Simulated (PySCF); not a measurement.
**C4H4F6: NMR shielding calculation**

C4H4F6, SMILES FC(F)(F)CCC(F)(F)F, computed with GIAO PBE0/pcSseg-1 NMR shielding, non-relativistic, gas phase (PySCF 2.14.0).

The geometry comes from this level: PBE0-D3(BJ)/def2-SVP. Figures and captions count atoms from 1; the log counts them from 0 in places.

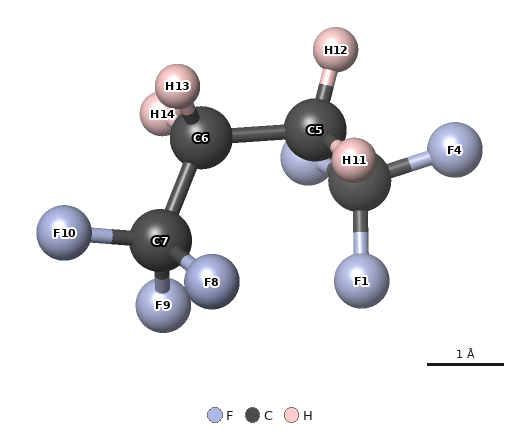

Figure 1. The input geometry (ball-and-stick view, seen at a tilt; atoms are numbered from 1 in the order of the input). Bond lengths as drawn: C–C 1.51 to 1.52 Å, C–F 1.33 to 1.34 Å and C–H 1.10 Å.

Key numbers

```csv
quantity,value
outcome,converged
total energy,−753.127264 hartree
HOMO,−10.65 eV
LUMO,1.03 eV
dipole moment,2.98 D
"isotropic shielding, F",251.6 to 265.4 ppm
"isotropic shielding, C",54.1 to 154.1 ppm
"isotropic shielding, H",29.0 to 29.4 ppm
hardware,"1 CPU thread, shared host"
wall time,27 s
peak memory,1.1 GiB
```

The input
```
{"job": {"xc": "PBE0", "basis": "pcSseg-1", "kind": "nmr", "pop": false}, "charge": 0, "multiplicity": 1}
F     -1.070516     0.811914    -1.654127
C     -1.579180     0.290618    -0.537813
F     -1.885731    -0.987256    -0.789006
F     -2.722427     0.935434    -0.285209
C     -0.642777     0.417101     0.640772
C      0.558033    -0.515076     0.649234
C      1.638632    -0.222181    -0.364871
F      1.970750     1.073918    -0.372982
F      1.278725    -0.555784    -1.603940
F      2.742985    -0.916359    -0.072851
H     -0.326589     1.468804     0.696809
H     -1.250723     0.213234     1.533748
H      1.041626    -0.455227     1.634607
H      0.246513    -1.559610     0.503461
```

The first line tells a small driver script what to run in PySCF; the rest is the geometry in Å.

Run as:
```bash
OMP_NUM_THREADS=1 python <driver script> task.json out
```

Log
```
coarse grid: 13344 points
cycle   1  E = -752.7970948118  dE =  1.681e+00  |g| = 1.191e+00  |ddm| = 3.208e+00
cycle   2  E = -752.5767335515  dE =  2.204e-01  |g| = 1.743e+00  |ddm| = 1.351e+00
cycle   3  E = -753.0295591146  dE = -4.528e-01  |g| = 6.909e-02  |ddm| = 8.186e-01
cycle   4  E = -753.0301730527  dE = -6.139e-04  |g| = 4.281e-02  |ddm| = 7.358e-02
cycle   5  E = -753.0305762918  dE = -4.032e-04  |g| = 5.298e-03  |ddm| = 3.351e-02
cycle   6  E = -753.0305813656  dE = -5.074e-06  |g| = 1.804e-03  |ddm| = 4.441e-03
final grid: 135944 points
cycle   7  E = -753.1272491669  dE = -6.945e-05  |g| = 8.911e-03  |ddm| = 2.694e-02
cycle   8  E = -753.1272365702  dE =  1.260e-05  |g| = 1.280e-02  |ddm| = 1.291e-02
cycle   9  E = -753.1272641436  dE = -2.757e-05  |g| = 5.990e-04  |ddm| = 7.175e-03
cycle  10  E = -753.1272642051  dE = -6.151e-08  |g| = 2.716e-04  |ddm| = 5.843e-04
cycle  11  E = -753.1272642180  dE = -1.293e-08  |g| = 6.937e-05  |ddm| = 1.864e-04
cycle  12  E = -753.1272642187  dE = -6.712e-10  |g| = 1.834e-05  |ddm| = 4.688e-05
```

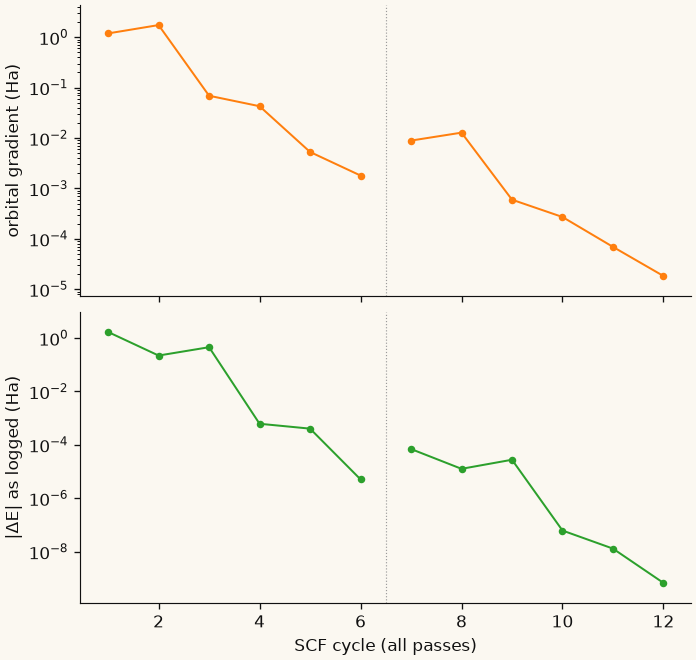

Figure 2. Convergence of the self-consistent field: orbital gradient and size of the energy change against the SCF cycle. The dotted line marks the change from a coarse to the final integration grid. The first 6 cycles use a coarse grid, the final grid takes over at cycle 7, and the field converges after 12 cycles in all.

```
converged SCF energy = -753.1272642187

GIAO shielding tensors (ppm)
atom      isotropic    diamagn.    paramagn.     s11        s22        s33       span
  0 F      253.368     474.942    -221.574    169.268    259.072    331.764    162.497
  1 C       54.142     242.023    -187.881     51.477     54.752     56.197      4.720
  2 F      265.354     474.629    -209.275    175.659    279.294    341.109    165.451
  3 F      251.551     470.324    -218.773    166.580    247.336    340.738    174.158
  4 C      154.116     250.532     -96.416    139.597    148.317    174.435     34.838
  5 C      154.135     250.539     -96.404    139.713    148.304    174.389     34.676
  6 C       54.140     242.014    -187.874     51.428     54.785     56.207      4.779
  7 F      265.378     474.605    -209.227    175.650    279.046    341.438    165.788
  8 F      253.455     474.984    -221.529    169.419    259.389    331.557    162.138
  9 F      251.694     470.322    -218.628    166.669    247.577    340.836    174.167
 10 H       29.003      29.995      -0.992     25.120     28.711     33.178      8.058
 11 H       29.409      29.469      -0.060     24.182     28.898     35.147     10.966
 12 H       29.415      29.461      -0.046     24.197     28.885     35.161     10.964
 13 H       29.000      30.003      -1.004     25.115     28.716     33.168      8.053
```

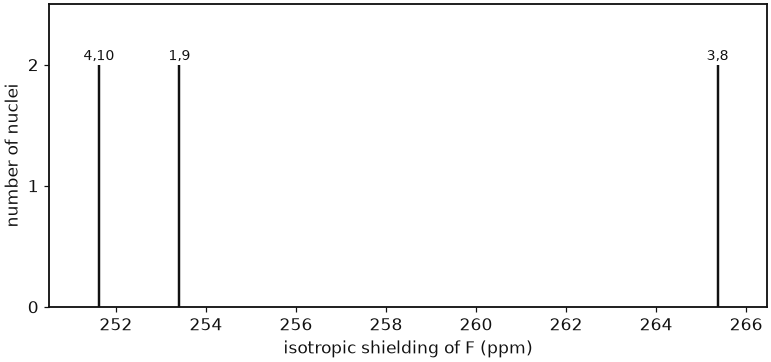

Figure 3. Isotropic shieldings of the fluorine nuclei in this fixed geometry, labelled by atom number; shielding grows to the right, so chemical shift grows to the left. The least shielded is F4 (251.6 ppm), the most shielded F8 (265.4 ppm).

Hardware used: one thread of Intel Xeon Platinum 8375C. The machine was shared with other jobs.
